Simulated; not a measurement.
A series of calculations on BH₃SF₂

### Relaxation

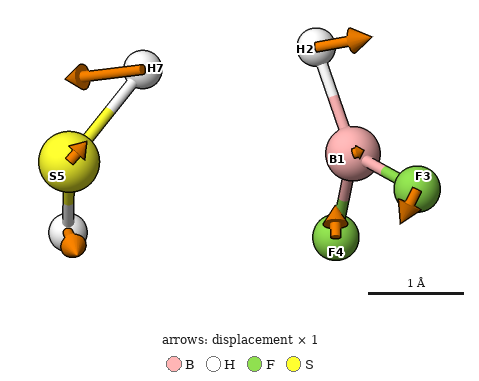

This is a relaxation of BH₃SF₂. The starting structure is drawn; orange arrows show the displacements, at their true length. The two geometries are superimposed by the best rigid fit.

Style: ball-and-stick. Shown at a tilt.

The run was meant to prepare an end point of a later path (reaction) calculation, from a guessed geometry; whether the relaxed structure still is that end point isn't judged here.

These are results of RKS B3LYP-D4/def2-SVP, not measurements.

Input
```yaml
crystal:
  periodic: [false, false, false]
  atoms:
    - { symbol: B, position_ang: [0.053655, 0.255074, -0.030177] }
    - { symbol: H, position_ang: [-0.030931, 0.298569, 1.160147] }
    - { symbol: F, position_ang: [1.178561, 0.53183, -0.653168] }
    - { symbol: F, position_ang: [-1.020173, 0.000565, -0.756984] }
    - { symbol: S, position_ang: [0.269413, -2.687602, 0.892963] }
    - { symbol: H, position_ang: [-0.917107, -2.708615, 0.242375] }
    - { symbol: H, position_ang: [-0.069419, -1.52702, 1.558145] }
basis:
  gaussian: { orbitals: def2-SVP }
hamiltonian:
  xc: b3lyp
  dispersion: d4
relax:
  f_tol: 0.03
  max_steps: 50
```

Run as
```bash
dft run input.yaml --threads 1 --pin off --max-ram 2048MiB --backend cpu --events-out ev --progress --plain --runs-dir out
```

> Which element moves most?

Hydrogen: up to 1.02 Å, against 0.42 Å for fluorine.

> What did the optimiser do to the structure, and how much energy did it gain?

After 20 accepted moves (24 points after the start) the energy has fallen by 0.170 eV. Largest force component: 0.83 eV/Å at the start, 0.0098 eV/Å at the end. The line search rejected the trial steps at points 4, 9, 17, 23 of the run, counted from 0. The forces were under the threshold at step 12 (counted from 0), but the run went on from there. The largest move after the best rigid fit is that of H7, 1.02 Å. By element the largest moves are H 1.02 Å, F 0.42 Å, S 0.30 Å, B 0.13 Å. Near-neighbour distances that change, for instance: S5–H7 1.380 → 1.353 Å, B1–H2 1.194 → 1.200 Å, B1–F3 1.315 → 1.320 Å. Cost: 63 s on 1 thread of Arm Neoverse V1 (shared host), peak memory 0.14 GiB.

### Relaxation

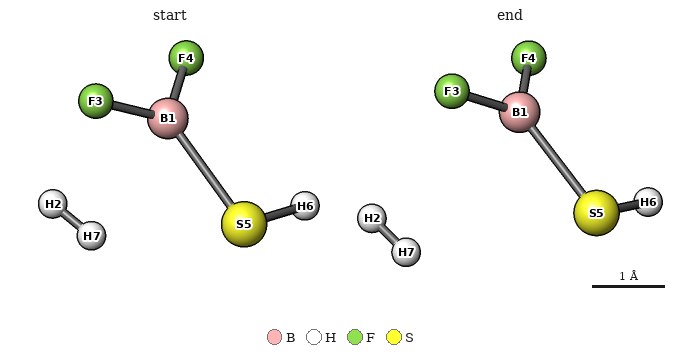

The structure of BH3SF2 before (left) and after (right) a relaxation, at one scale.

A ball-and-stick model, seen at a tilt.

The run was meant to prepare an end point of a later path (reaction) calculation, from a guessed geometry; whether the relaxed structure still is that end point isn't judged here.

All numbers below come from RKS B3LYP-D4/def2-SVP.

Input file:
```yaml
crystal:
  periodic: [false, false, false]
  atoms:
    - { symbol: B, position_ang: [0.082462, -0.572345, -0.364811] }
    - { symbol: H, position_ang: [-0.036369, 0.192834, 1.905124] }
    - { symbol: F, position_ang: [1.118895, 0.235745, -0.455269] }
    - { symbol: F, position_ang: [-1.11651, -0.109681, -0.660304] }
    - { symbol: S, position_ang: [0.360698, -2.353851, 0.092357] }
    - { symbol: H, position_ang: [-0.940371, -2.705634, -0.022291] }
    - { symbol: H, position_ang: [-0.004805, -0.524268, 1.918494] }
basis:
  gaussian: { orbitals: def2-SVP }
hamiltonian:
  xc: b3lyp
  dispersion: d4
relax:
  f_tol: 0.03
  max_steps: 50
```

Command:
```bash
dft run input.yaml --threads 1 --pin off --max-ram 2048MiB --backend cpu --events-out ev --progress --plain --runs-dir out
```

> What changed between the two?

H2 moves most after the best rigid fit: 0.55 Å. Largest moves by element: H 0.55 Å, F 0.34 Å, S 0.29 Å, B 0.24 Å. Some distances before and after: B1–S5 1.860 → 1.810 Å, H2–H7 0.718 → 0.760 Å. Over 12 accepted moves (14 points after the start) the energy falls by 0.195 eV. The largest force component goes from 1.8 to 0.016 eV/Å. The line search rejected the trial steps at points 4, 10 of the run, counted from 0. The forces were under the threshold at step 8 (counted from 0), but the run went on from there.

Limits of the set-up: the start holds two separate molecules, 2.3 Å apart at their closest, whose relative position is a soft coordinate.

### Path

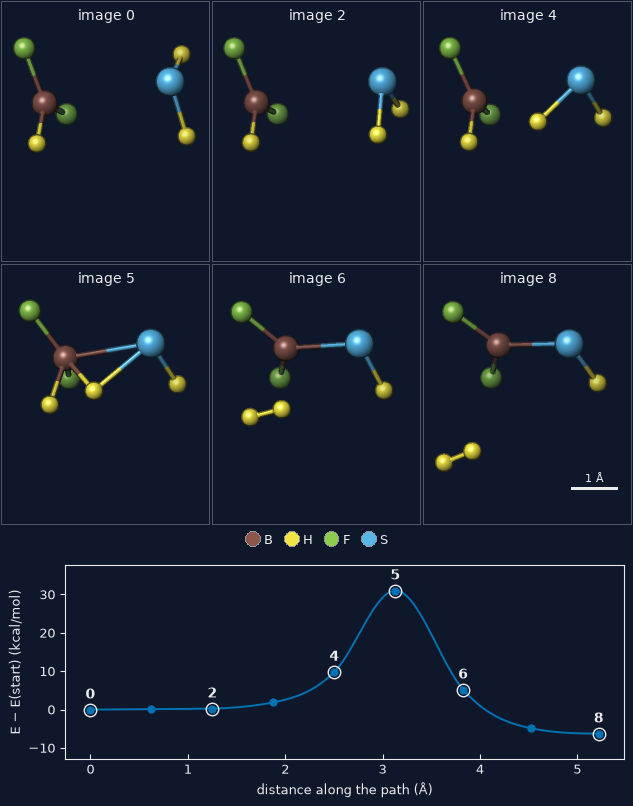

NEB run on BH₃SF₂, made up at the start of BHF2 and H$_{2}$S. Images are numbered from 0 (start) to 8 (end). A ball-and-stick model, seen at a tilt.

These are results of RKS B3LYP-D4/def2-SVP, not measurements. Run with 7 movable images; climbing image; force threshold 0.03 eV/Å; iteration limit 60; starting path through a guess of the saddle point.

> What happens along the path, and what is the barrier?

Breaking: B–H (1.20 → 3.17 Å), H–S (1.35 → 3.30 Å). Forming: B–S (3.01 → 1.81 Å), H–H (3.33 → 0.76 Å). The energy climbs by 31.0 kcal/mol to image 5 and then falls by 37.3 kcal/mol, so the end point sits at −6.3 kcal/mol. The band converged in 33 iterations, with a climbing image at the top. At the top, the vibrational analysis gives one imaginary mode (1096i cm⁻¹), as a transition state must have.

Limits of the set-up: the start holds two separate molecules, 3.0 Å apart at their closest, whose relative position is a soft coordinate.

Cost: 8.9 min on 1 thread of Arm Neoverse V1, with other jobs on the host, peak memory 0.17 GiB.
